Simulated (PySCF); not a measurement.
NMR shielding calculation of C₄H₄FNSe

C₄H₄FNSe, SMILES FCc1c[se]cn1, computed with GIAO OPBE/pcSseg-1 NMR shielding, non-relativistic, gas phase (PySCF 2.14.0).

The geometry comes from this level: GFN2-xTB. It belongs to a series of runs on one base structure; here: OPBE/pcSseg-1; grid level 3. Figures and captions count atoms from 1; the log counts them from 0 in places.

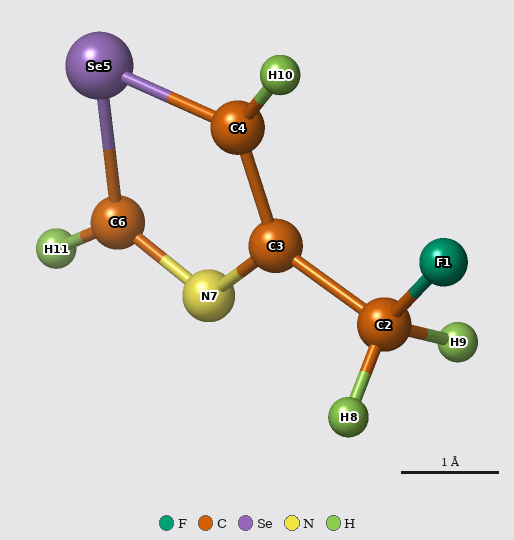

Fig. 1: The structure as given in the input (ball-and-stick view, seen at a tilt; atoms are numbered from 1 in the order of the input). Bond lengths as drawn: C–C 1.36 to 1.50 Å, C–F 1.37 Å, C–H 1.07 to 1.10 Å, C–N 1.28 to 1.36 Å and C–Se 1.85 to 1.88 Å.

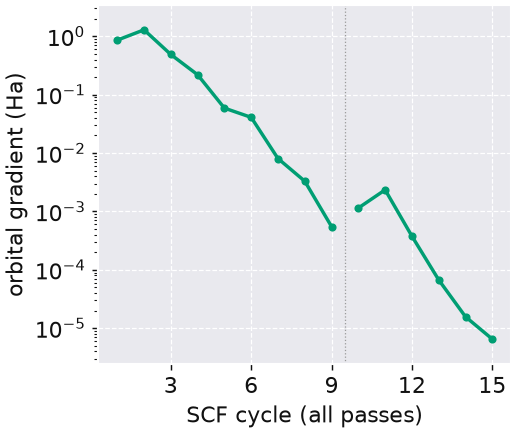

Fig. 2: Convergence of the self-consistent field: orbital gradient against the SCF cycle. The dotted line marks the change from a coarse to the final integration grid. The first 9 cycles use a coarse grid, the final grid takes over at cycle 10, and the field converges after 15 cycles in all.

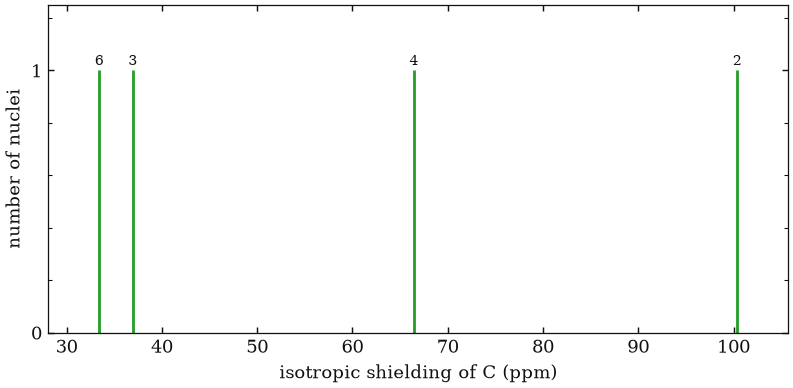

Fig. 3: Isotropic shieldings of the carbon nuclei in this fixed geometry, labelled by atom number; shielding grows to the right, so chemical shift grows to the left. The least shielded is C6 (33.4 ppm), the most shielded C2 (100.4 ppm).

The input and output of the run follow.

### The input
```
{"job": {"kind": "nmr", "xc": "OPBE", "basis": "pcSseg-1", "pop": true, "grid": 3}, "charge": 0, "multiplicity": 1}
F     -2.364563     0.177678     0.797080
C     -1.560287    -0.521401    -0.063110
C     -0.145278    -0.039315    -0.000008
C      0.313616     0.969569     0.792690
Se     2.130302     1.229818     0.547950
C      1.947571    -0.181424    -0.681018
N      0.765418    -0.653299    -0.797439
H     -1.967727    -0.390725    -1.072562
H     -1.618867    -1.578719     0.219883
H     -0.273736     1.553677     1.476564
H      2.778975    -0.563187    -1.245992
```

The first line tells a small driver script what to run in PySCF; the rest is the geometry in Å.

Command:
```bash
OMP_NUM_THREADS=1 python <driver script> task.json out
```

### The program's output
```
coarse grid: 48360 points
cycle   1  E = -2711.1551120876  dE =  5.302e-02  |g| = 8.580e-01  |ddm| = 3.513e+00
cycle   2  E = -2710.8771549019  dE =  2.780e-01  |g| = 1.289e+00  |ddm| = 1.817e+00
cycle   3  E = -2711.1628945037  dE = -2.857e-01  |g| = 4.873e-01  |ddm| = 1.737e+00
cycle   4  E = -2711.2194933653  dE = -5.660e-02  |g| = 2.193e-01  |ddm| = 6.451e-01
cycle   5  E = -2711.2288119777  dE = -9.319e-03  |g| = 5.884e-02  |ddm| = 2.232e-01
cycle   6  E = -2711.2291970562  dE = -3.851e-04  |g| = 4.086e-02  |ddm| = 8.612e-02
cycle   7  E = -2711.2296630933  dE = -4.660e-04  |g| = 8.058e-03  |ddm| = 4.682e-02
cycle   8  E = -2711.2296799469  dE = -1.685e-05  |g| = 3.297e-03  |ddm| = 1.070e-02
cycle   9  E = -2711.2296823196  dE = -2.373e-06  |g| = 5.500e-04  |ddm| = 3.206e-03
final grid: 144296 points
cycle  10  E = -2711.2296839218  dE =  1.337e-07  |g| = 1.144e-03  |ddm| = 2.671e-03
cycle  11  E = -2711.2296829348  dE =  9.869e-07  |g| = 2.342e-03  |ddm| = 2.614e-03
cycle  12  E = -2711.2296841854  dE = -1.251e-06  |g| = 3.772e-04  |ddm| = 1.904e-03
cycle  13  E = -2711.2296842183  dE = -3.294e-08  |g| = 6.724e-05  |ddm| = 3.490e-04
cycle  14  E = -2711.2296842195  dE = -1.184e-09  |g| = 1.573e-05  |ddm| = 8.529e-05
cycle  15  E = -2711.2296842196  dE = -5.548e-11  |g| = 6.511e-06  |ddm| = 1.875e-05
converged SCF energy = -2711.2296842196

GIAO shielding tensors (ppm)
atom      isotropic    diamagn.    paramagn.     s11        s22        s33       span
  0 F      421.541     469.940     -48.399    399.207    411.263    454.154     54.946
  1 C      100.398     238.039    -137.641     71.280     79.163    150.751     79.471
  2 C       36.951     257.585    -220.635    -25.844     45.218     91.478    117.322
  3 C       66.450     251.148    -184.698     -7.874     67.218    140.006    147.880
  4 Se    1034.615    3000.611   -1965.996    576.728   1225.413   1301.704    724.976
  5 C       33.428     253.184    -219.755    -38.058     37.115    101.228    139.286
  6 N      -74.050     328.757    -402.807   -353.911    -79.803    211.564    565.476
  7 H       25.393      26.658      -1.265     20.511     26.180     29.488      8.977
  8 H       25.392      26.673      -1.281     20.478     26.189     29.509      9.031
  9 H       24.128      31.797      -7.669     20.231     23.215     28.939      8.707
 10 H       22.762      29.627      -6.865     19.154     20.498     28.634      9.480
```

### Results in brief

```tsv
quantity	value
outcome	converged
total energy	−2711.229684 hartree
HOMO	−6.11 eV
LUMO	−1.89 eV
dipole moment	1.21 D
isotropic shielding, F	421.5 ppm
isotropic shielding, C	33.4 to 100.4 ppm
isotropic shielding, Se	1034.6 ppm
isotropic shielding, N	−74.0 ppm
isotropic shielding, H	22.8 to 25.4 ppm
hardware	1 CPU thread, shared host
wall time	32 s
peak memory	0.66 GiB
```

### Notes

Settings chosen away from the usual ones: OPBE/pcSseg-1; grid level 3. Spin–orbit coupling is left out, which matters for the heavy atoms.

Hardware used: one thread of Arm Neoverse V1. The machine was shared with other jobs.
